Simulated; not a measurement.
**Molecular dynamics, with input and output: SnH$_{2}$BrCl$_{3}$O (part 1 of 5)**

- system: SnH$_{2}$BrCl$_{3}$O
- method: RKS PBE-D4/def2-SVP

It belongs to a series of runs on one base structure; here: dynamics from the highest image of the converged band. Figures and captions count atoms from 1; the log counts them from 0 in places.

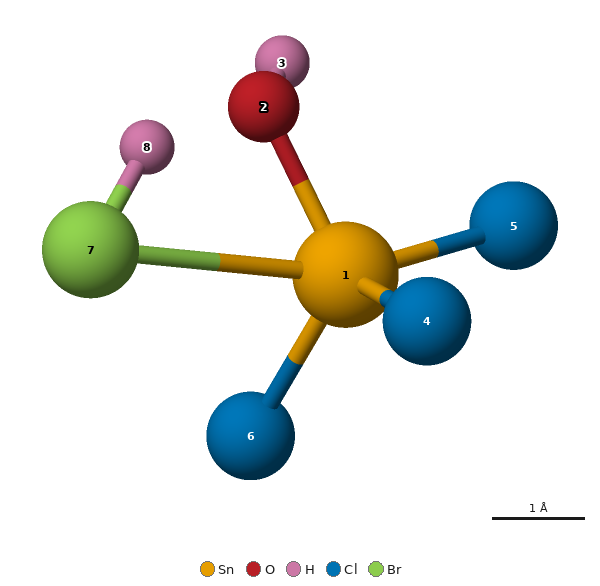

Figure 1. The starting structure (ball-and-stick view, seen at a tilt; atoms are numbered from 1 in the order of the input). Sticks mark near contacts.

**The input**
```yaml
crystal:
  periodic: [false, false, false]
  atoms:
    - { symbol: Sn, position_ang: [0.05757, -0.146723, -0.026798] }
    - { symbol: O, position_ang: [0.071357, -0.114123, 2.020454] }
    - { symbol: H, position_ang: [-0.736916, 0.299729, 2.391707] }
    - { symbol: Cl, position_ang: [2.129515, 0.380002, -0.971361] }
    - { symbol: Cl, position_ang: [-1.300093, 1.763662, -0.321604] }
    - { symbol: Cl, position_ang: [-1.160928, -1.849596, -1.081821] }
    - { symbol: Br, position_ang: [1.523168, -2.54007, 1.417908] }
    - { symbol: H, position_ang: [0.742427, -1.465481, 2.173812] }
basis:
  gaussian: { orbitals: def2-SVP }
hamiltonian:
  xc: pbe
  dispersion: d4
md:
  timestep: 0.5
  n_steps: 200
  ensemble: nve
  temperature: 300.0
  initial_velocities: maxwell_boltzmann
  seed: 9969
```

Machine: 4 threads of AMD EPYC (Zen 5), 32 GiB of memory available, shared host.

Command:
```bash
dft run input.yaml --threads 4 --pin off --max-ram 5120MiB --backend cpu --events-out ev --progress --plain --runs-dir out
```

**What the program printed**
```
Engine: dft, x86_64-unknown-linux-gnu
Functional definition: PBE
  parameter kappa = 0.804
  parameter beta = 0.06672455060314922
  exchange = pbe_x(kappa = kappa, mu = beta*pi^2/3)
  correlation = pbe_c(beta = beta)
1480 factors; their error is unknown
mean field evaluation 1: about -115473.2006 eV, gradient 5.7e1 eV
mean field evaluation 2: about -115388.5969 eV, gradient 1.7e2 eV
mean field evaluation 4: about -115478.5682 eV, gradient 1.7e1 eV
mean field evaluation 8: about -115479.3518 eV, gradient 1.5e-1 eV
mean field evaluation 16: about -115479.2614 eV, gradient 1.0e-3 eV
mean field -115479.26142650 eV, -4243.7845827690 hartree, gradient 1.9e-5 eV, S^2 0.000000; 0 other end points of the search recorded, 0 dependent functions left out
the calculation of the forces begins
reference -115479.26146447 eV, -4243.7845841646 hartree; 59, 59 occupied and 77, 77 virtual orbitals, 1480 factors
md step     0: t =     0.00 fs  T =   300.0 K  F+E_penalty+E_count = -115479.60428373 eV  E_kin = 0.232668 eV  conserved = -115479.37161573 eV  (29 SCF iters)
these checks for a lower state are left out or cut short: starts, cluster_reference, orbital_swaps, neighbouring_geometries, increment
1480 factors; their error is unknown
mean field -115479.26113692 eV, -4243.7845721272 hartree, gradient 1.1e-5 eV, S^2 0.000000; 0 other end points of the search recorded, 0 dependent functions left out
the calculation of the forces begins
reference -115479.26117490 eV, -4243.7845735229 hartree; 59, 59 occupied and 77, 77 virtual orbitals, 1480 factors
md step     1: t =     0.50 fs  T =   299.4 K  F+E_penalty+E_count = -115479.60381012 eV  E_kin = 0.232193 eV  conserved = -115479.37161671 eV  (29 SCF iters)
[... from here on the SCF iterations and repeated set-up lines of each step are left out, up to the last step ...]
md step     2: t =     1.00 fs  T =   297.6 K  F+E_penalty+E_count = -115479.60242733 eV  E_kin = 0.230818 eV  conserved = -115479.37160976 eV  (29 SCF iters)
md step     3: t =     1.50 fs  T =   294.8 K  F+E_penalty+E_count = -115479.60026171 eV  E_kin = 0.228664 eV  conserved = -115479.37159759 eV  (29 SCF iters)
md step     4: t =     2.00 fs  T =   291.3 K  F+E_penalty+E_count = -115479.59752451 eV  E_kin = 0.225941 eV  conserved = -115479.37158339 eV  (29 SCF iters)
md step     5: t =     2.50 fs  T =   287.4 K  F+E_penalty+E_count = -115479.59444995 eV  E_kin = 0.222878 eV  conserved = -115479.37157163 eV  (29 SCF iters)
md step     6: t =     3.00 fs  T =   283.2 K  F+E_penalty+E_count = -115479.59122683 eV  E_kin = 0.219662 eV  conserved = -115479.37156522 eV  (29 SCF iters)
md step     7: t =     3.50 fs  T =   279.0 K  F+E_penalty+E_count = -115479.58795416 eV  E_kin = 0.216390 eV  conserved = -115479.37156442 eV  (29 SCF iters)
md step     8: t =     4.00 fs  T =   274.7 K  F+E_penalty+E_count = -115479.58463609 eV  E_kin = 0.213069 eV  conserved = -115479.37156724 eV  (29 SCF iters)
md step     9: t =     4.50 fs  T =   270.3 K  F+E_penalty+E_count = -115479.58121520 eV  E_kin = 0.209645 eV  conserved = -115479.37156994 eV  (29 SCF iters)
md step    10: t =     5.00 fs  T =   265.7 K  F+E_penalty+E_count = -115479.57763238 eV  E_kin = 0.206064 eV  conserved = -115479.37156873 eV  (29 SCF iters)
md step    11: t =     5.50 fs  T =   260.9 K  F+E_penalty+E_count = -115479.57388791 eV  E_kin = 0.202327 eV  conserved = -115479.37156141 eV  (29 SCF iters)
md step    12: t =     6.00 fs  T =   256.0 K  F+E_penalty+E_count = -115479.57007673 eV  E_kin = 0.198528 eV  conserved = -115479.37154876 eV  (29 SCF iters)
md step    13: t =     6.50 fs  T =   251.2 K  F+E_penalty+E_count = -115479.56637822 eV  E_kin = 0.194844 eV  conserved = -115479.37153454 eV  (29 SCF iters)
md step    14: t =     7.00 fs  T =   246.9 K  F+E_penalty+E_count = -115479.56300020 eV  E_kin = 0.191476 eV  conserved = -115479.37152381 eV  (29 SCF iters)
md step    15: t =     7.50 fs  T =   243.2 K  F+E_penalty+E_count = -115479.56010091 eV  E_kin = 0.188580 eV  conserved = -115479.37152078 eV  (29 SCF iters)
md step    16: t =     8.00 fs  T =   240.1 K  F+E_penalty+E_count = -115479.55772543 eV  E_kin = 0.186199 eV  conserved = -115479.37152649 eV  (29 SCF iters)
md step    17: t =     8.50 fs  T =   237.6 K  F+E_penalty+E_count = -115479.55578995 eV  E_kin = 0.184252 eV  conserved = -115479.37153819 eV  (27 SCF iters)
md step    18: t =     9.00 fs  T =   235.4 K  F+E_penalty+E_count = -115479.55412284 eV  E_kin = 0.182572 eV  conserved = -115479.37155066 eV  (27 SCF iters)
md step    19: t =     9.50 fs  T =   233.4 K  F+E_penalty+E_count = -115479.55254268 eV  E_kin = 0.180984 eV  conserved = -115479.37155907 eV  (27 SCF iters)
md step    20: t =    10.00 fs  T =   231.3 K  F+E_penalty+E_count = -115479.55093442 eV  E_kin = 0.179374 eV  conserved = -115479.37156051 eV  (30 SCF iters)
md step    21: t =    10.50 fs  T =   229.2 K  F+E_penalty+E_count = -115479.54929204 eV  E_kin = 0.177737 eV  conserved = -115479.37155545 eV  (27 SCF iters)
md step    22: t =    11.00 fs  T =   227.1 K  F+E_penalty+E_count = -115479.54771086 eV  E_kin = 0.176164 eV  conserved = -115479.37154682 eV  (27 SCF iters)
md step    23: t =    11.50 fs  T =   225.4 K  F+E_penalty+E_count = -115479.54633914 eV  E_kin = 0.174800 eV  conserved = -115479.37153891 eV  (27 SCF iters)
md step    24: t =    12.00 fs  T =   224.1 K  F+E_penalty+E_count = -115479.54531065 eV  E_kin = 0.173775 eV  conserved = -115479.37153530 eV  (27 SCF iters)
md step    25: t =    12.50 fs  T =   223.3 K  F+E_penalty+E_count = -115479.54468654 eV  E_kin = 0.173149 eV  conserved = -115479.37153772 eV  (27 SCF iters)
md step    26: t =    13.00 fs  T =   222.9 K  F+E_penalty+E_count = -115479.54442681 eV  E_kin = 0.172881 eV  conserved = -115479.37154556 eV  (28 SCF iters)
md step    27: t =    13.50 fs  T =   222.9 K  F+E_penalty+E_count = -115479.54440032 eV  E_kin = 0.172844 eV  conserved = -115479.37155620 eV  (27 SCF iters)
md step    28: t =    14.00 fs  T =   222.9 K  F+E_penalty+E_count = -115479.54442858 eV  E_kin = 0.172863 eV  conserved = -115479.37156593 eV  (27 SCF iters)
md step    29: t =    14.50 fs  T =   222.8 K  F+E_penalty+E_count = -115479.54434531 eV  E_kin = 0.172774 eV  conserved = -115479.37157152 eV  (27 SCF iters)
md step    30: t =    15.00 fs  T =   222.4 K  F+E_penalty+E_count = -115479.54404675 eV  E_kin = 0.172475 eV  conserved = -115479.37157169 eV  (27 SCF iters)
md step    31: t =    15.50 fs  T =   221.7 K  F+E_penalty+E_count = -115479.54351016 eV  E_kin = 0.171942 eV  conserved = -115479.37156833 eV  (27 SCF iters)
md step    32: t =    16.00 fs  T =   220.7 K  F+E_penalty+E_count = -115479.54276931 eV  E_kin = 0.171204 eV  conserved = -115479.37156515 eV  (27 SCF iters)
md step    33: t =    16.50 fs  T =   219.6 K  F+E_penalty+E_count = -115479.54186092 eV  E_kin = 0.170295 eV  conserved = -115479.37156573 eV  (27 SCF iters)
md step    34: t =    17.00 fs  T =   218.2 K  F+E_penalty+E_count = -115479.54077144 eV  E_kin = 0.169200 eV  conserved = -115479.37157148 eV  (27 SCF iters)
md step    35: t =    17.50 fs  T =   216.4 K  F+E_penalty+E_count = -115479.53941669 eV  E_kin = 0.167836 eV  conserved = -115479.37158047 eV  (27 SCF iters)
md step    36: t =    18.00 fs  T =   214.1 K  F+E_penalty+E_count = -115479.53767021 eV  E_kin = 0.166082 eV  conserved = -115479.37158852 eV  (27 SCF iters)
md step    37: t =    18.50 fs  T =   211.2 K  F+E_penalty+E_count = -115479.53542722 eV  E_kin = 0.163836 eV  conserved = -115479.37159103 eV  (27 SCF iters)
md step    38: t =    19.00 fs  T =   207.7 K  F+E_penalty+E_count = -115479.53267245 eV  E_kin = 0.161087 eV  conserved = -115479.37158553 eV  (27 SCF iters)
md step    39: t =    19.50 fs  T =   203.7 K  F+E_penalty+E_count = -115479.52951630 eV  E_kin = 0.157944 eV  conserved = -115479.37157275 eV  (27 SCF iters)
md step    40: t =    20.00 fs  T =   199.4 K  F+E_penalty+E_count = -115479.52618108 eV  E_kin = 0.154625 eV  conserved = -115479.37155618 eV  (27 SCF iters)
md step    41: t =    20.50 fs  T =   195.2 K  F+E_penalty+E_count = -115479.52294340 eV  E_kin = 0.151403 eV  conserved = -115479.37154084 eV  (27 SCF iters)
md step    42: t =    21.00 fs  T =   191.5 K  F+E_penalty+E_count = -115479.52005482 eV  E_kin = 0.148524 eV  conserved = -115479.37153114 eV  (27 SCF iters)
md step    43: t =    21.50 fs  T =   188.4 K  F+E_penalty+E_count = -115479.51767163 eV  E_kin = 0.146142 eV  conserved = -115479.37152940 eV  (30 SCF iters)
md step    44: t =    22.00 fs  T =   186.0 K  F+E_penalty+E_count = -115479.51581807 eV  E_kin = 0.144283 eV  conserved = -115479.37153514 eV  (27 SCF iters)
md step    45: t =    22.50 fs  T =   184.2 K  F+E_penalty+E_count = -115479.51439505 eV  E_kin = 0.142850 eV  conserved = -115479.37154519 eV  (27 SCF iters)
md step    46: t =    23.00 fs  T =   182.7 K  F+E_penalty+E_count = -115479.51323120 eV  E_kin = 0.141676 eV  conserved = -115479.37155481 eV  (27 SCF iters)
md step    47: t =    23.50 fs  T =   181.3 K  F+E_penalty+E_count = -115479.51215750 eV  E_kin = 0.140598 eV  conserved = -115479.37155977 eV  (27 SCF iters)
md step    48: t =    24.00 fs  T =   179.9 K  F+E_penalty+E_count = -115479.51107587 eV  E_kin = 0.139518 eV  conserved = -115479.37155792 eV  (27 SCF iters)
md step    49: t =    24.50 fs  T =   178.5 K  F+E_penalty+E_count = -115479.50999392 eV  E_kin = 0.138443 eV  conserved = -115479.37155053 eV  (27 SCF iters)
md step    50: t =    25.00 fs  T =   177.2 K  F+E_penalty+E_count = -115479.50900863 eV  E_kin = 0.137467 eV  conserved = -115479.37154147 eV  (27 SCF iters)
md step    51: t =    25.50 fs  T =   176.3 K  F+E_penalty+E_count = -115479.50824825 eV  E_kin = 0.136713 eV  conserved = -115479.37153533 eV  (27 SCF iters)
md step    52: t =    26.00 fs  T =   175.7 K  F+E_penalty+E_count = -115479.50780230 eV  E_kin = 0.136267 eV  conserved = -115479.37153499 eV  (27 SCF iters)
md step    53: t =    26.50 fs  T =   175.5 K  F+E_penalty+E_count = -115479.50767860 eV  E_kin = 0.136139 eV  conserved = -115479.37153996 eV  (27 SCF iters)
md step    54: t =    27.00 fs  T =   175.7 K  F+E_penalty+E_count = -115479.50781072 eV  E_kin = 0.136264 eV  conserved = -115479.37154655 eV  (27 SCF iters)
md step    55: t =    27.50 fs  T =   176.1 K  F+E_penalty+E_count = -115479.50811098 eV  E_kin = 0.136560 eV  conserved = -115479.37155048 eV  (27 SCF iters)
md step    56: t =    28.00 fs  T =   176.6 K  F+E_penalty+E_count = -115479.50853542 eV  E_kin = 0.136986 eV  conserved = -115479.37154900 eV  (27 SCF iters)
md step    57: t =    28.50 fs  T =   177.4 K  F+E_penalty+E_count = -115479.50912416 eV  E_kin = 0.137582 eV  conserved = -115479.37154248 eV  (27 SCF iters)
md step    58: t =    29.00 fs  T =   178.5 K  F+E_penalty+E_count = -115479.50999448 eV  E_kin = 0.138460 eV  conserved = -115479.37153420 eV  (27 SCF iters)
md step    59: t =    29.50 fs  T =   180.2 K  F+E_penalty+E_count = -115479.51128949 eV  E_kin = 0.139761 eV  conserved = -115479.37152849 eV  (27 SCF iters)
md step    60: t =    30.00 fs  T =   182.5 K  F+E_penalty+E_count = -115479.51310744 eV  E_kin = 0.141578 eV  conserved = -115479.37152929 eV  (27 SCF iters)
md step    61: t =    30.50 fs  T =   185.5 K  F+E_penalty+E_count = -115479.51544067 eV  E_kin = 0.143903 eV  conserved = -115479.37153803 eV  (27 SCF iters)
md step    62: t =    31.00 fs  T =   189.0 K  F+E_penalty+E_count = -115479.51815128 eV  E_kin = 0.146598 eV  conserved = -115479.37155337 eV  (26 SCF iters)
md step    63: t =    31.50 fs  T =   192.7 K  F+E_penalty+E_count = -115479.52099291 eV  E_kin = 0.149422 eV  conserved = -115479.37157134 eV  (27 SCF iters)
md step    64: t =    32.00 fs  T =   196.1 K  F+E_penalty+E_count = -115479.52367335 eV  E_kin = 0.152087 eV  conserved = -115479.37158659 eV  (26 SCF iters)
md step    65: t =    32.50 fs  T =   199.0 K  F+E_penalty+E_count = -115479.52593772 eV  E_kin = 0.154343 eV  conserved = -115479.37159488 eV  (26 SCF iters)
md step    66: t =    33.00 fs  T =   201.2 K  F+E_penalty+E_count = -115479.52763991 eV  E_kin = 0.156046 eV  conserved = -115479.37159400 eV  (30 SCF iters)
md step    67: t =    33.50 fs  T =   202.7 K  F+E_penalty+E_count = -115479.52877689 eV  E_kin = 0.157191 eV  conserved = -115479.37158547 eV  (27 SCF iters)
md step    68: t =    34.00 fs  T =   203.6 K  F+E_penalty+E_count = -115479.52946792 eV  E_kin = 0.157894 eV  conserved = -115479.37157352 eV  (27 SCF iters)
md step    69: t =    34.50 fs  T =   204.1 K  F+E_penalty+E_count = -115479.52988846 eV  E_kin = 0.158325 eV  conserved = -115479.37156370 eV  (27 SCF iters)
md step    70: t =    35.00 fs  T =   204.5 K  F+E_penalty+E_count = -115479.53018731 eV  E_kin = 0.158628 eV  conserved = -115479.37155977 eV  (27 SCF iters)
md step    71: t =    35.50 fs  T =   204.8 K  F+E_penalty+E_count = -115479.53042803 eV  E_kin = 0.158866 eV  conserved = -115479.37156233 eV  (27 SCF iters)
md step    72: t =    36.00 fs  T =   205.0 K  F+E_penalty+E_count = -115479.53058019 eV  E_kin = 0.159012 eV  conserved = -115479.37156845 eV  (27 SCF iters)
md step    73: t =    36.50 fs  T =   205.0 K  F+E_penalty+E_count = -115479.53056156 eV  E_kin = 0.158988 eV  conserved = -115479.37157381 eV  (27 SCF iters)
md step    74: t =    37.00 fs  T =   204.7 K  F+E_penalty+E_count = -115479.53030319 eV  E_kin = 0.158728 eV  conserved = -115479.37157486 eV  (27 SCF iters)
md step    75: t =    37.50 fs  T =   204.0 K  F+E_penalty+E_count = -115479.52980217 eV  E_kin = 0.158232 eV  conserved = -115479.37157061 eV  (27 SCF iters)
md step    76: t =    38.00 fs  T =   203.2 K  F+E_penalty+E_count = -115479.52913574 eV  E_kin = 0.157573 eV  conserved = -115479.37156287 eV  (27 SCF iters)
md step    77: t =    38.50 fs  T =   202.3 K  F+E_penalty+E_count = -115479.52843276 eV  E_kin = 0.156878 eV  conserved = -115479.37155514 eV  (29 SCF iters)
md step    78: t =    39.00 fs  T =   201.5 K  F+E_penalty+E_count = -115479.52781838 eV  E_kin = 0.156268 eV  conserved = -115479.37155074 eV  (29 SCF iters)
md step    79: t =    39.50 fs  T =   200.9 K  F+E_penalty+E_count = -115479.52735892 eV  E_kin = 0.155807 eV  conserved = -115479.37155229 eV  (29 SCF iters)
md step    80: t =    40.00 fs  T =   200.5 K  F+E_penalty+E_count = -115479.52702770 eV  E_kin = 0.155468 eV  conserved = -115479.37155960 eV  (29 SCF iters)
md step    81: t =    40.50 fs  T =   200.0 K  F+E_penalty+E_count = -115479.52670895 eV  E_kin = 0.155140 eV  conserved = -115479.37156915 eV  (29 SCF iters)
md step    82: t =    41.00 fs  T =   199.4 K  F+E_penalty+E_count = -115479.52624243 eV  E_kin = 0.154665 eV  conserved = -115479.37157774 eV  (29 SCF iters)
md step    83: t =    41.50 fs  T =   198.4 K  F+E_penalty+E_count = -115479.52548591 eV  E_kin = 0.153905 eV  conserved = -115479.37158099 eV  (29 SCF iters)
md step    84: t =    42.00 fs  T =   197.0 K  F+E_penalty+E_count = -115479.52438080 eV  E_kin = 0.152804 eV  conserved = -115479.37157659 eV  (29 SCF iters)
md step    85: t =    42.50 fs  T =   195.2 K  F+E_penalty+E_count = -115479.52298723 eV  E_kin = 0.151422 eV  conserved = -115479.37156549 eV  (29 SCF iters)
md step    86: t =    43.00 fs  T =   193.3 K  F+E_penalty+E_count = -115479.52147097 eV  E_kin = 0.149919 eV  conserved = -115479.37155160 eV  (29 SCF iters)
md step    87: t =    43.50 fs  T =   191.5 K  F+E_penalty+E_count = -115479.52004314 eV  E_kin = 0.148503 eV  conserved = -115479.37154017 eV  (29 SCF iters)
md step    88: t =    44.00 fs  T =   190.0 K  F+E_penalty+E_count = -115479.51887781 eV  E_kin = 0.147342 eV  conserved = -115479.37153565 eV  (30 SCF iters)
md step    89: t =    44.50 fs  T =   188.9 K  F+E_penalty+E_count = -115479.51804460 eV  E_kin = 0.146505 eV  conserved = -115479.37153925 eV  (29 SCF iters)
md step    90: t =    45.00 fs  T =   188.2 K  F+E_penalty+E_count = -115479.51749035 eV  E_kin = 0.145942 eV  conserved = -115479.37154848 eV  (29 SCF iters)
md step    91: t =    45.50 fs  T =   187.6 K  F+E_penalty+E_count = -115479.51707711 eV  E_kin = 0.145519 eV  conserved = -115479.37155859 eV  (29 SCF iters)
md step    92: t =    46.00 fs  T =   187.1 K  F+E_penalty+E_count = -115479.51665510 eV  E_kin = 0.145090 eV  conserved = -115479.37156508 eV  (29 SCF iters)
md step    93: t =    46.50 fs  T =   186.4 K  F+E_penalty+E_count = -115479.51613226 eV  E_kin = 0.144567 eV  conserved = -115479.37156559 eV  (29 SCF iters)
md step    94: t =    47.00 fs  T =   185.6 K  F+E_penalty+E_count = -115479.51550876 eV  E_kin = 0.143948 eV  conserved = -115479.37156109 eV  (29 SCF iters)
md step    95: t =    47.50 fs  T =   184.8 K  F+E_penalty+E_count = -115479.51486278 eV  E_kin = 0.143308 eV  conserved = -115479.37155473 eV  (29 SCF iters)
md step    96: t =    48.00 fs  T =   184.1 K  F+E_penalty+E_count = -115479.51430005 eV  E_kin = 0.142749 eV  conserved = -115479.37155076 eV  (29 SCF iters)
md step    97: t =    48.50 fs  T =   183.5 K  F+E_penalty+E_count = -115479.51388996 eV  E_kin = 0.142338 eV  conserved = -115479.37155181 eV  (29 SCF iters)
md step    98: t =    49.00 fs  T =   183.2 K  F+E_penalty+E_count = -115479.51361880 eV  E_kin = 0.142060 eV  conserved = -115479.37155876 eV  (29 SCF iters)
md step    99: t =    49.50 fs  T =   182.8 K  F+E_penalty+E_count = -115479.51337603 eV  E_kin = 0.141806 eV  conserved = -115479.37156988 eV  (29 SCF iters)
md step   100: t =    50.00 fs  T =   182.3 K  F+E_penalty+E_count = -115479.51298143 eV  E_kin = 0.141400 eV  conserved = -115479.37158160 eV  (29 SCF iters)
md step   101: t =    50.50 fs  T =   181.4 K  F+E_penalty+E_count = -115479.51224305 eV  E_kin = 0.140653 eV  conserved = -115479.37158971 eV  (29 SCF iters)
md step   102: t =    51.00 fs  T =   179.8 K  F+E_penalty+E_count = -115479.51102438 eV  E_kin = 0.139433 eV  conserved = -115479.37159091 eV  (29 SCF iters)
md step   103: t =    51.50 fs  T =   177.6 K  F+E_penalty+E_count = -115479.50929386 eV  E_kin = 0.137709 eV  conserved = -115479.37158499 eV  (30 SCF iters)
md step   104: t =    52.00 fs  T =   174.8 K  F+E_penalty+E_count = -115479.50713128 eV  E_kin = 0.135557 eV  conserved = -115479.37157466 eV  (29 SCF iters)
md step   105: t =    52.50 fs  T =   171.6 K  F+E_penalty+E_count = -115479.50468705 eV  E_kin = 0.133122 eV  conserved = -115479.37156461 eV  (29 SCF iters)
md step   106: t =    53.00 fs  T =   168.3 K  F+E_penalty+E_count = -115479.50211048 eV  E_kin = 0.130551 eV  conserved = -115479.37155934 eV  (29 SCF iters)
md step   107: t =    53.50 fs  T =   164.9 K  F+E_penalty+E_count = -115479.49948202 eV  E_kin = 0.127921 eV  conserved = -115479.37156069 eV  (29 SCF iters)
md step   108: t =    54.00 fs  T =   161.5 K  F+E_penalty+E_count = -115479.49678513 eV  E_kin = 0.125218 eV  conserved = -115479.37156689 eV  (29 SCF iters)
md step   109: t =    54.50 fs  T =   157.8 K  F+E_penalty+E_count = -115479.49393233 eV  E_kin = 0.122359 eV  conserved = -115479.37157365 eV  (31 SCF iters)
md step   110: t =    55.00 fs  T =   153.8 K  F+E_penalty+E_count = -115479.49083027 eV  E_kin = 0.119254 eV  conserved = -115479.37157634 eV  (29 SCF iters)
```

Cost: the PBE-D4/def2-SVP dynamics run behind this (8 atoms in its input) took 2.2 min of wall time on 4 threads of AMD EPYC 9R45 (Zen 5). The machine was shared, and the program was a development build.
